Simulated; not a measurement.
# I(V) of Cr(100) / 1 layer LiH / Cr(100)

How much leaks through the barrier in Cr(100) / 1 layer LiH / Cr(100)?

Program: an electronic-structure code. Level of theory: plane-wave DFT, PBE+D3(BJ), PAW files; relaxation of a short slab with its lowest layers held; PAW set soft_1, in the first sound run; inputs show where later runs differ. Results are calculated unless marked as measured.

### Step 1. The starting structure

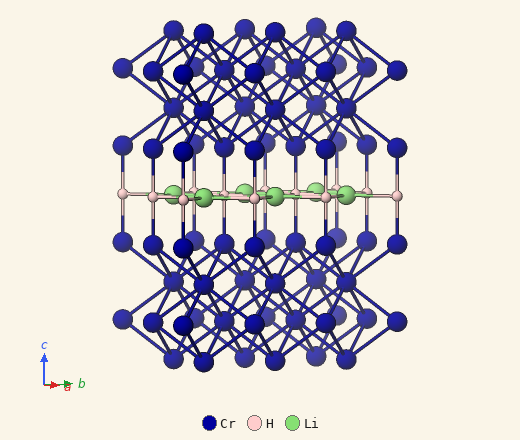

The cell as given, from the side, with the c axis up (chromium blue, hydrogen pink, lithium green). 2×3×1 cells are drawn. Some periodic images of atoms are drawn too.

The cell holds 10 atoms: 8 Cr, 1 H and 1 Li. Its edges and angles: a = 2.884 Å, b = 2.884 Å, c = 27.249 Å, α = 90.0°, β = 90.0°, γ = 90.0°. It derives from LiH and Cr. Vacuum lies along c.

### Step 2. Relaxing the junction's middle

The distances at the junction aren't known in advance. A short slab of four layers a side finds them cheaply; its lowest layers are held. D3(BJ) dispersion is added in case the barrier binds weakly; it also acts between the metal's atoms, where it tends to overbind.

input.yaml

```yaml
crystal:
  lattice:
    - [2.8839, 0.0, 0.0]
    - [0.0, 2.8839, 0.0]
    - [0.0, 0.0, 27.249230662]
  atoms:
    - { symbol: Cr, position: [0.5, 0.5, 0.2201897028] }
    - { symbol: Cr, position: [0.0, 0.0, 0.2731067931] }
    - { symbol: Cr, position: [0.5, 0.5, 0.3260238834] }
    - { symbol: Cr, position: [0.0, 0.0, 0.3789409737] }
    - { symbol: H, position: [0.0, 0.0, 0.4449525743] }
    - { symbol: Li, position: [0.5, 0.5, 0.4449525743] }
    - { symbol: Cr, position: [0.0, 0.0, 0.5109641749] }
    - { symbol: Cr, position: [0.5, 0.5, 0.5638812652] }
    - { symbol: Cr, position: [0.0, 0.0, 0.6167983555] }
    - { symbol: Cr, position: [0.5, 0.5, 0.6697154459] }
kpoints:
  mp_grid: { grid: [9, 9, 1] }
hamiltonian:
  xc: pbe
  dispersion: d3bj
  pseudopotentials: { kind: paw, paw: { folder: soft_1 } }
scf:
  occupations: { method: fermi_dirac, width: 0.1 }
relax:
  f_tol: 0.03
  max_steps: 80
  constraints: [{ sites: [0, 1] }]
output:
  write_potential: true
  write_density: true
  volumetric_format: npy
```

Started as:

```bash
> dft run input.yaml --threads 4 --pin off --max-ram 15360MiB --backend cpu --events-out ev --progress --plain --runs-dir out
```

Numbers of over 12 decimals in the logs are rounded to 6 here.

What it wrote:

```text
Warning: crystal.symmetry: narrowed to the stabiliser of the relax constraints — unitary ops 16 → 8; lowered at sites 0, 1, 8, 9 (the operations that carried what is held of a site onto what its image site leaves free; the constrained walk keeps no symmetry that its constraints do not admit)
Engine: dft, aarch64-unknown-linux-gnu
Pseudopotentials: kind: paw
Pseudopotential: Cr, paw, valence charge 14, recommended cutoff 420 eV (normal), soft_1/Cr.paw
Pseudopotential: H, paw, valence charge 1, recommended cutoff 420 eV (normal), soft_1/H.paw
Pseudopotential: Li, paw, valence charge 3, recommended cutoff 420 eV (normal), soft_1/Li.paw
Functional definition: PBE
  parameter kappa = 0.804
  parameter beta = 0.066725
  exchange = pbe_x(kappa = kappa, mu = beta*pi^2/3)
  correlation = pbe_c(beta = beta)
Crystal: 10 atoms, lattice volume = 226.629 Å³
Basis set: ecut = 420 eV, 4407 PW (Γ), exchange–correlation on 40×40×384 points (8 copies of the dense FFT grid, shifted against one another)
Bands: 70, of which v1, the nominal top of the filled ones, is band 58 counted from 1 (57 counted from 0)
Symmetry: 8 space group operations
k-points: 15 of 81
Non-local potential: Cr, projectors of the file, l = 0: 3, l = 1: 2, l = 2: 3, l = 3: 1
Non-local potential: H, projectors of the file, l = 0: 2, l = 1: 1
Non-local potential: Li, projectors of the file, l = 0: 3, l = 1: 2, l = 2: 1
PAW form: soft (Blöchl's): semilocal exchange-correlation on the pseudo side does not see the compensation charge
PAW one-centre angular grid: Cr, 590 points (default); XC on 64 Gauss nodes
PAW one-centre angular grid: H, 110 points (default); XC on 64 Gauss nodes
PAW one-centre angular grid: Li, 110 points (default); XC on 96 Gauss nodes
Initial density: superposition of atomic densities (neutral atoms: chi_scale 0, normalization atom)
Initial wavefunctions: pseudopotential atomic-orbital guess
Functional: x = pbe(κ = 0.804, μ = 0.219515), c = pbe(β = 0.066725)
SCF iter   1: F=—  HF=-27259.326169 eV  |F-HF|=—  |Δ(HF+E_count)|=         —  Δρ=1.93e-1  dr2=3.74e2  ethr=3.10e-3  ⟨swp⟩=8.9  Hψ=4655  notcnv=0
preconditioner: auto → LDOS  [metal: Δε(μ)=0.002 eV  Ē_g=4.165 eV  σ=0.100 eV  W_gap=0.01  n_scr=56 (ndim 8)  ℏωp=17.4 eV  f_vac=0.430  D(μ)=6.68/eV (n_scr^D=48)  β→1.0]
SCF iter   2: F=—  HF=-27304.016590 eV  |F-HF|=—  |Δ(HF+E_count)|=    4.47e1  Δρ=4.32e-1  dr2=1.55e3  ethr=3.10e-3  ⟨swp⟩=12.9  Hψ=6881  notcnv=0  defer=6  recentre
SCF iter   3: F=—  HF=-27241.923441 eV  |F-HF|=—  |Δ(HF+E_count)|=    6.21e1  Δρ=9.49e-2  dr2=6.37e1  ethr=3.10e-3  ⟨swp⟩=8.7  Hψ=4200  notcnv=0  defer=8
SCF iter   4: F=—  HF=-27240.460230 eV  |F-HF|=—  |Δ(HF+E_count)|=    1.46e0  Δρ=2.19e-2  dr2=3.26e0  ethr=3.10e-3  ⟨swp⟩=6.5  Hψ=2331  notcnv=0  defer=10
SCF iter   5: F=—  HF=-27240.349272 eV  |F-HF|=—  |Δ(HF+E_count)|=   1.11e-1  Δρ=1.94e-2  dr2=5.37e0  ethr=2.81e-3  ⟨swp⟩=3.6  Hψ=1510  notcnv=0  defer=3
SCF iter   6: F=—  HF=-27240.332840 eV  |F-HF|=—  |Δ(HF+E_count)|=   1.64e-2  Δρ=5.14e-3  dr2=1.91e-1  ethr=2.81e-3  ⟨swp⟩=2.1  Hψ=1155  notcnv=0  defer=1
SCF iter   7: F=—  HF=-27240.324585 eV  |F-HF|=—  |Δ(HF+E_count)|=   8.26e-3  Δρ=3.15e-3  dr2=9.20e-2  ethr=1.64e-4  ⟨swp⟩=3.9  Hψ=1734  notcnv=0  defer=3
SCF iter   8: F=—  HF=-27240.327713 eV  |F-HF|=—  |Δ(HF+E_count)|=   3.13e-3  Δρ=1.74e-3  dr2=1.73e-2  ethr=7.94e-5  ⟨swp⟩=1.5  Hψ=1116  notcnv=0
SCF iter   9: F=—  HF=-27240.328900 eV  |F-HF|=—  |Δ(HF+E_count)|=   1.19e-3  Δρ=3.56e-4  dr2=4.81e-4  ethr=1.49e-5  ⟨swp⟩=2.2  Hψ=1335  notcnv=0  defer=1
SCF iter  10: F=—  HF=-27240.329090 eV  |F-HF|=—  |Δ(HF+E_count)|=   1.90e-4  Δρ=2.66e-4  dr2=2.44e-4  ethr=4.14e-7  ⟨swp⟩=3.1  Hψ=1561  notcnv=0
SCF iter  11: F=—  HF=-27240.329114 eV  |F-HF|=—  |Δ(HF+E_count)|=   2.40e-5  Δρ=1.45e-4  dr2=1.37e-4  ethr=2.10e-7  ⟨swp⟩=2.1  Hψ=1262  notcnv=0
SCF iter  12: F=-27240.329115 eV  HF=-27240.329118 eV  |F-HF|=3.52e-6  |Δ(HF+E_count)|=   4.29e-6  Δρ=2.61e-5  dr2=5.55e-6  ethr=1.94e-8  ⟨swp⟩=17.0  Hψ=11827  notcnv=0
SCF 1 converged in 12 iterations: F = -27240.329115 eV  dr2 = 5.55e-6
  greatest PAW one-centre occupation: 1.000 electrons in one spin orbital (limit 2), on the Cr atom at site 1 (counted from 0), in its partial waves of l = 0
relax step   1: F+E_penalty+E_count = -27240.32911465 eV  Δ(F+E_penalty+E_count) = +0.000e0 eV  max|allowed force component| = 1.598e0 eV/Å  Δτ_max = 0.0000 Å  (12 SCF iters, dr2 threshold 2.25e-5 eV, accepted)
Initial density: handed on by an earlier stage of this run
Initial wavefunctions: those handed on with the density
SCF iter   1: F=—  HF=-27241.006178 eV  |F-HF|=—  |Δ(HF+E_count)|=         —  Δρ=4.51e-2  dr2=2.09e1  ethr=3.10e-3  ⟨swp⟩=6.3  Hψ=2747  notcnv=0
preconditioner: auto → LDOS  [metal: Δε(μ)=0.013 eV  Ē_g=3.002 eV  σ=0.100 eV  W_gap=0.03  n_scr=56 (ndim 8)  ℏωp=17.4 eV  f_vac=0.442  D(μ)=13.92/eV (n_scr^D=156)  β→1.0]
SCF iter   2: F=—  HF=-27240.777774 eV  |F-HF|=—  |Δ(HF+E_count)|=   2.28e-1  Δρ=2.13e-2  dr2=1.27e0  ethr=3.10e-3  ⟨swp⟩=2.0  Hψ=1365  notcnv=0
SCF iter   3: F=—  HF=-27240.734919 eV  |F-HF|=—  |Δ(HF+E_count)|=   4.29e-2  Δρ=1.43e-2  dr2=7.36e-1  ethr=1.09e-3  ⟨swp⟩=3.1  Hψ=1629  notcnv=0
SCF iter   4: F=—  HF=-27240.713607 eV  |F-HF|=—  |Δ(HF+E_count)|=   2.13e-2  Δρ=2.12e-3  dr2=1.11e-2  ethr=6.35e-4  ⟨swp⟩=2.1  Hψ=1350  notcnv=0
SCF iter   5: F=—  HF=-27240.711599 eV  |F-HF|=—  |Δ(HF+E_count)|=   2.01e-3  Δρ=5.52e-4  dr2=4.48e-3  ethr=9.56e-6  ⟨swp⟩=2.2  Hψ=1567  notcnv=0
SCF iter   6: F=—  HF=-27240.711666 eV  |F-HF|=—  |Δ(HF+E_count)|=   6.71e-5  Δρ=2.04e-4  dr2=3.58e-4  ethr=3.87e-6  ⟨swp⟩=1.4  Hψ=1082  notcnv=0
SCF iter   7: F=—  HF=-27240.711718 eV  |F-HF|=—  |Δ(HF+E_count)|=   5.22e-5  Δρ=1.05e-4  dr2=3.28e-5  ethr=8.62e-8  ⟨swp⟩=12.4  Hψ=9877  notcnv=0
SCF iter   8: F=-27240.711705 eV  HF=-27240.711722 eV  |F-HF|=1.63e-5  |Δ(HF+E_count)|=   3.84e-6  Δρ=6.50e-5  dr2=2.11e-5  ethr=2.83e-8  ⟨swp⟩=12.6  Hψ=9557  notcnv=0
SCF 2 converged in 8 iterations: F = -27240.711705 eV  dr2 = 2.11e-5
  greatest PAW one-centre occupation: 1.000 electrons in one spin orbital (limit 2), on the Cr atom at site 8 (counted from 0), in its partial waves of l = 0
relax step   2: F+E_penalty+E_count = -27240.71170546 eV  Δ(F+E_penalty+E_count) = -3.826e-1 eV  max|allowed force component| = 1.249e0 eV/Å  Δτ_max = 0.1944 Å  (8 SCF iters, dr2 threshold 1.00e-4 eV, accepted)
SCF iter   1: F=—  HF=-27241.270755 eV  |F-HF|=—  |Δ(HF+E_count)|=         —  Δρ=4.57e-2  dr2=1.70e1  ethr=3.10e-3  ⟨swp⟩=5.5  Hψ=2828  notcnv=0
preconditioner: auto → LDOS  [metal: Δε(μ)=0.023 eV  Ē_g=3.103 eV  σ=0.100 eV  W_gap=0.06  n_scr=56 (ndim 8)  ℏωp=17.4 eV  f_vac=0.450  D(μ)=12.29/eV (n_scr^D=122)  β→1.0]
SCF iter   2: F=—  HF=-27241.329265 eV  |F-HF|=—  |Δ(HF+E_count)|=   5.85e-2  Δρ=5.28e-2  dr2=9.32e0  ethr=3.10e-3  ⟨swp⟩=2.7  Hψ=1683  notcnv=0
SCF iter   3: F=—  HF=-27241.027303 eV  |F-HF|=—  |Δ(HF+E_count)|=   3.02e-1  Δρ=1.94e-2  dr2=1.52e0  ethr=3.10e-3  ⟨swp⟩=3.5  Hψ=2214  notcnv=0
SCF iter   4: F=—  HF=-27240.984358 eV  |F-HF|=—  |Δ(HF+E_count)|=   4.29e-2  Δρ=2.91e-3  dr2=3.37e-2  ethr=1.31e-3  ⟨swp⟩=2.7  Hψ=1330  notcnv=0
SCF iter   5: F=—  HF=-27240.982762 eV  |F-HF|=—  |Δ(HF+E_count)|=   1.60e-3  Δρ=6.51e-4  dr2=4.21e-3  ethr=2.90e-5  ⟨swp⟩=2.0  Hψ=1417  notcnv=0
SCF iter   6: F=—  HF=-27240.982902 eV  |F-HF|=—  |Δ(HF+E_count)|=   1.40e-4  Δρ=3.28e-4  dr2=7.38e-4  ethr=3.63e-6  ⟨swp⟩=2.0  Hψ=1381  notcnv=0
SCF iter   7: F=—  HF=-27240.982939 eV  |F-HF|=—  |Δ(HF+E_count)|=   3.78e-5  Δρ=1.35e-4  dr2=7.69e-5  ethr=8.40e-8  ⟨swp⟩=12.6  Hψ=9886  notcnv=0
SCF iter   8: F=-27240.982926 eV  HF=-27240.982941 eV  |F-HF|=1.44e-5  |Δ(HF+E_count)|=   1.25e-6  Δρ=6.63e-5  dr2=2.04e-5  ethr=6.63e-8  ⟨swp⟩=12.8  Hψ=9621  notcnv=0
WARN: dispersion: an atom stands within reach of a switch of its C6 between two reference coordination numbers of its element: through that C6 alone, e_disp changes by 0.025 eV or more while the distances to its neighbours run over a stretch of 0.05 Å that contains this geometry (sites counted from 0 in the run's list of atoms or, in a supercell that it derives, in that cell's: here a list of 10) — site 0 (Cr): coordination number 6.607 (about 6.17 to 7.05 with every neighbour 0.05 Å farther or nearer), switch near 6.223 between the references 10.619 (weight 1.00) and 1.827 (weight 0.00), e_disp changing by some 0.20 eV. [rest of the remark cut]
SCF 3 converged in 8 iterations: F = -27240.982926 eV  dr2 = 2.04e-5
  greatest PAW one-centre occupation: 1.000 electrons in one spin orbital (limit 2), on the Cr atom at site 2 (counted from 0), in its partial waves of l = 0
relax step   3: F+E_penalty+E_count = -27240.98292627 eV  Δ(F+E_penalty+E_count) = -2.712e-1 eV  max|allowed force component| = 3.557e-1 eV/Å  Δτ_max = 0.1947 Å  (8 SCF iters, dr2 threshold 9.75e-5 eV, accepted)
[...]
relax step   4: F+E_penalty+E_count = -27241.05738787 eV  Δ(F+E_penalty+E_count) = -7.446e-2 eV  max|allowed force component| = 3.192e-1 eV/Å  Δτ_max = 0.1923 Å  (10 SCF iters, dr2 threshold 1.03e-5 eV, accepted)
[...]
relax step   5: F+E_penalty+E_count = -27241.09001622 eV  Δ(F+E_penalty+E_count) = -3.263e-2 eV  max|allowed force component| = 1.754e-1 eV/Å  Δτ_max = 0.1921 Å  (9 SCF iters, dr2 threshold 8.27e-6 eV, accepted)
[...]
relax step   6: F+E_penalty+E_count = -27241.09147145 eV  Δ(F+E_penalty+E_count) = -1.455e-3 eV  max|allowed force component| = 4.228e-2 eV/Å  Δτ_max = 0.0127 Å  (6 SCF iters, dr2 threshold 9.29e-6 eV, accepted)
SCF iter   1: F=—  HF=-27241.091820 eV  |F-HF|=—  |Δ(HF+E_count)|=         —  Δρ=1.95e-3  dr2=4.48e-2  ethr=2.90e-4  ⟨swp⟩=1.3  Hψ=1340  notcnv=0
preconditioner: auto → LDOS  [metal: Δε(μ)=0.012 eV  Ē_g=3.136 eV  σ=0.100 eV  W_gap=0.03  n_scr=56 (ndim 8)  ℏωp=17.4 eV  f_vac=0.462  D(μ)=13.45/eV (n_scr^D=148)  β→1.0]
SCF iter   2: F=—  HF=-27241.091398 eV  |F-HF|=—  |Δ(HF+E_count)|=   4.23e-4  Δρ=1.05e-3  dr2=3.13e-3  ethr=3.86e-5  ⟨swp⟩=1.0  Hψ=1215  notcnv=0
SCF iter   3: F=—  HF=-27241.091345 eV  |F-HF|=—  |Δ(HF+E_count)|=   5.29e-5  Δρ=7.21e-4  dr2=1.94e-3  ethr=2.70e-6  ⟨swp⟩=2.0  Hψ=1366  notcnv=0
SCF iter   4: F=—  HF=-27241.091296 eV  |F-HF|=—  |Δ(HF+E_count)|=   4.85e-5  Δρ=1.01e-4  dr2=2.29e-5  ethr=1.67e-6  ⟨swp⟩=1.9  Hψ=1137  notcnv=0
SCF iter   5: F=—  HF=-27241.091608 eV  |F-HF|=—  |Δ(HF+E_count)|=   3.12e-4  Δρ=2.50e-5  dr2=2.87e-6  ethr=1.98e-8  ⟨swp⟩=2.3  Hψ=1741  notcnv=0
SCF iter   6: F=—  HF=-27241.091609 eV  |F-HF|=—  |Δ(HF+E_count)|=   6.33e-7  Δρ=7.21e-6  dr2=1.28e-7  ethr=2.48e-9  ⟨swp⟩=2.0  Hψ=1660  notcnv=0
SCF iter   7: F=-27241.091609 eV  HF=-27241.091609 eV  |F-HF|=1.81e-8  |Δ(HF+E_count)|=   2.33e-7  Δρ=2.89e-6  dr2=3.23e-8  ethr=8.62e-11  ⟨swp⟩=10.8  Hψ=7285  notcnv=0
SCF 7 converged in 7 iterations: F = -27241.091609 eV  dr2 = 3.23e-8
relax step   7: F+E_penalty+E_count = -27241.09160889 eV  Δ(F+E_penalty+E_count) = -1.374e-4 eV  max|allowed force component| = 2.011e-2 eV/Å  Δτ_max = 0.0059 Å  (7 SCF iters, accepted)
NSCF: frozen V_eff on 15 k-points
the band table was solved once a step of the walk had ended and its energy, with any forces and stress, was formed, with the checks that follow a solve (4864 applications of the Hamiltonian). They found nothing against the state; the energy, forces and stress were not computed again (output.eigenvalues in the input reference)
WARN: The output density's exchange-correlation potential varies sharply where the density is thin. Do not read a vacuum level from v_tot or v_xc, or from such a field of the output density. On a cell that repeats whose density bears no net charge and no dipole along the vacuum's axis use v_es (v_loc + v_h of the components); under efield.dipole_correction with no amplitude use v_es + v_field, which holds any externa [...]
SCF converged after 7 iterations
Free energy (F): -27241.091609 eV
Harris-Foulkes:  -27241.091609 eV  (|F-HF|=1.81e-8)
Internal energy: -27240.660250 eV  (E = F + TS)
E sigma→0 (E₀):  -27240.875929 eV
Entropy (-TS):   -0.431359 eV (-43.136 meV/atom)
Fermi energy:    5.992785 eV
--- Per-component energies (eV) ---
  E_band       = -2693.504579
  E_kinetic    = 2455.500289
  E_local      = -176406.914835  (includes V_loc(G=0)·N_el)
  E_nonlocal   = 325.297384
  E_hartree    = 87160.352507
  E_xc         = -943.110899
  E_vxc        = -1200.536562  (∫ρ·V_xc dr)
  E_paw        = -9779.635065  (= ΣΔE_a)
  E_vpaw       = -2187.543042  (= ΣTr[D̂ρ^β])
  E_aug_tail   = 0.005267  (compensation charges beyond the density's cutoff)
  E_ewald      = 69951.274815
  E_disp       = -3.429714  (pairwise vdW)
  E_smearing   = -0.431359  (= −TS)
  E_closure    = 0.000000  (closes the sum)
  Σ components = -27241.091609   (vs F -27241.091609, Δ=0.00e0)
--- Forces (eV/Å), atoms counted from 1 ---
  atom   1  Cr     0.00000000     0.00000000     1.81780364
  atom   2  Cr    -0.00000000     0.00000000    -1.81447874
  atom   3  Cr    -0.00000000     0.00000000     0.00050715
  atom   4  Cr     0.00000000     0.00000000    -0.01308799
  atom   5  H     -0.00000000     0.00000000     0.02010795
  atom   6  Li    -0.00000000     0.00000000    -0.00304834
  atom   7  Cr     0.00000000     0.00000000    -0.01230913
  atom   8  Cr    -0.00000000     0.00000000    -0.00116573
  atom   9  Cr     0.00000000     0.00000000     0.00162162
  atom  10  Cr     0.00000000     0.00000000     0.00418968
  max |Σ_I F_I| component: 1.40e-4 eV/Å
--- Band table (eV; the first three rows and the last of 15) ---
  k-point 0: bands = [... 54 lower, 5.7816, 5.7816, 5.8233, 5.8545, 5.8545, 5.8870, 6.3176, 6.3774, ... 8 higher]
  k-point 1: bands = [... 54 lower, 5.7665, 5.8620, 5.8863, 5.8980, 6.0239, 6.0406, 6.1307, 6.3225, ... 8 higher]
  k-point 2: bands = [... 54 lower, 5.5298, 5.7935, 5.8097, 5.8146, 5.9462, 5.9993, 6.4871, 6.7070, ... 8 higher]
  k-point 14: bands = [... 54 lower, 5.9303, 5.9552, 6.6027, 6.8268, 6.8899, 7.0356, 7.1126, 7.1683, ... 8 higher]
--- Relaxed structure (7 steps of the walk, 7 accepted, 0 SCFs on fresh bases) ---
  F+E_penalty+E_count = -27241.09160889 eV   max|allowed force component| = 2.011e-2 eV/Å
  atoms:
    - { symbol: Cr, position: [0.5, 0.5, 0.220190] }
    - { symbol: Cr, position: [0.0, 0.0, 0.27310679311] }
    - { symbol: Cr, position: [0.5, 0.5, 0.327040] }
    - { symbol: Cr, position: [0, 0.0, 0.371850] }
    - { symbol: H, position: [0, 0.0, 0.435798] }
    - { symbol: Li, position: [0.5, 0.5, 0.435759] }
    - { symbol: Cr, position: [0, 0.0, 0.499950] }
    - { symbol: Cr, position: [0.5, 0.5, 0.542023] }
    - { symbol: Cr, position: [0, 0.0, 0.600503] }
    - { symbol: Cr, position: [0.5, 0.5, 0.642166] }
```

The job ended after 58 s (4 threads of Arm Neoverse V1, shared host; peak memory 0.72 GiB).

This run has no spin polarisation, although Cr can carry a moment.

Step by step:

| step | energy less that of the first step (eV) | largest force component (eV/Å) |
| --- | --- | --- |
| 1 | 0.0000 | 1.5982 |
| 2 | -0.3826 | 1.2487 |
| 3 | -0.6538 | 0.3557 |
| 4 | -0.7283 | 0.3192 |
| 5 | -0.7609 | 0.1754 |
| 6 | -0.7624 | 0.0423 |
| 7 | -0.7625 | 0.0201 |

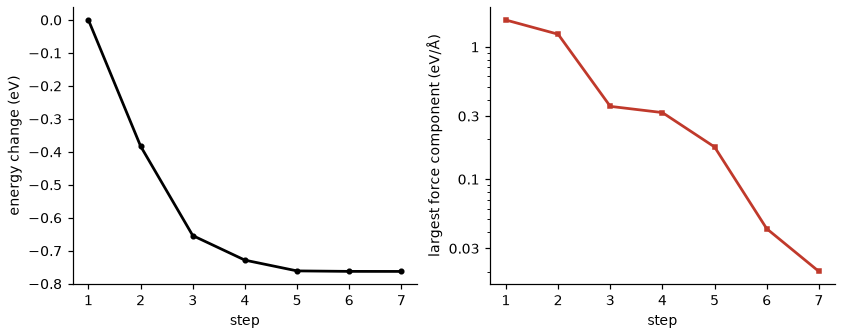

Energy and largest force along the relaxation.

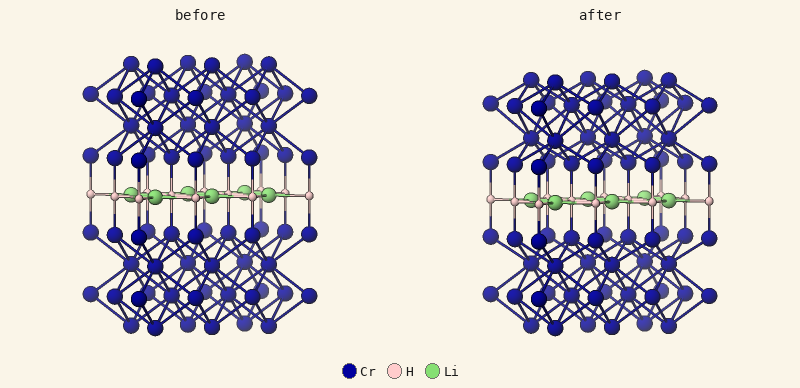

The structure before and after the relaxation, drawn at the same scale.

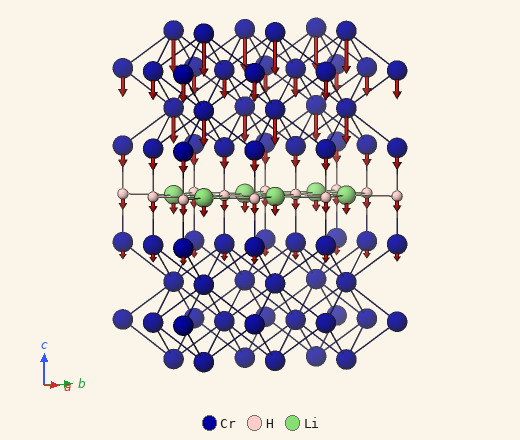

Displacements in the relaxation, exaggerated; the longest in the cell stands for 0.75 Å. 2×3×1 cells are drawn. Some periodic images of atoms are drawn too.

The atoms that moved most (Å):

| atom | dx | dy | dz | length |
| --- | --- | --- | --- | --- |
| Cr10 | 0.000 | 0.000 | -0.751 | 0.751 |
| Cr8 | 0.000 | 0.000 | -0.596 | 0.596 |
| Cr9 | 0.000 | 0.000 | -0.444 | 0.444 |
| Cr7 | 0.000 | 0.000 | -0.300 | 0.300 |
| Li6 | 0.000 | 0.000 | -0.251 | 0.251 |
| H5 | 0.000 | 0.000 | -0.249 | 0.249 |
| Cr4 | 0.000 | 0.000 | -0.193 | 0.193 |
| Cr3 | 0.000 | 0.000 | 0.028 | 0.028 |

Numbers from this step:

```
free energy             : -27241.0916 eV
energy at zero smearing : -27240.8759 eV
Fermi energy            : 5.993 eV
```

One spacing between layers goes from 1.44 Å at the start to 1.14 Å. The largest force component on a free atom ends at 0.020 eV/Å, under the tolerance of 0.03, after 7 steps.

(Continued in part 2 of 2.)

[Logs are printed without paths, hosts, clocks, repeated set-up lines and the standing remarks that a program may print on its own settings, such as how far it seeks lower states.]

[Hosts, paths, dates, database ids (printed as entryN), source tags and the programs' standing remarks are cut or masked in the printed files.]
